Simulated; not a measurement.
# Vibrational modes of TiSe₂

A single layer of TiSe₂ with a hexagonal cell, 3.2 Å from its lowest to its highest nuclei. The arrows show how the atoms move in two of the vibrations at the zone centre; half a period later all arrows turn round. Modes computed with PBE by linear response (a plane-wave cutoff of 420 eV and 9 × 9 × 1 k-points).

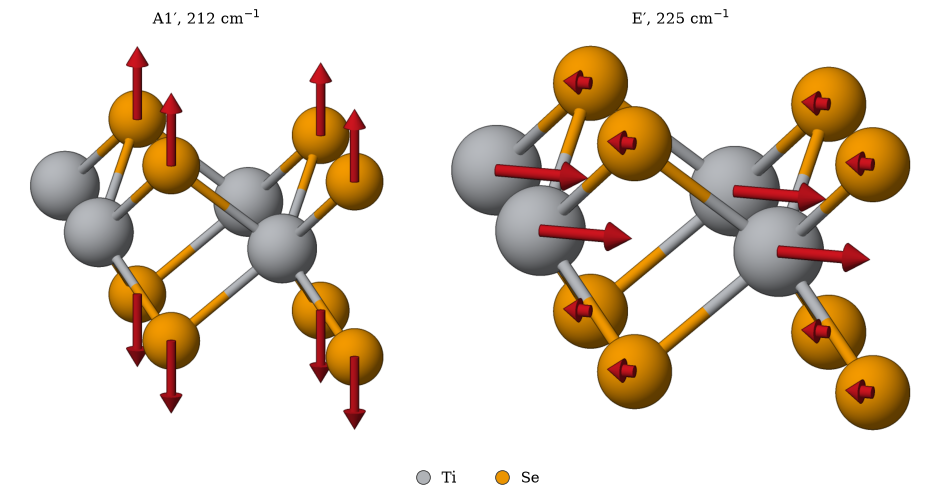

The A1′ mode at 212 cm⁻¹: the Ti atom stays at rest and the Se atoms move. The E′ mode at 225 cm⁻¹ is twofold, so the motion can also point elsewhere; in it Ti has 77 % of the kinetic energy.

Run time: 53 s on 4 threads of Arm Neoverse V1, shared host (DFPT phonons, PBE, TiSe2, 3 atoms, k-mesh 9×9×1, cutoff 420 eV).
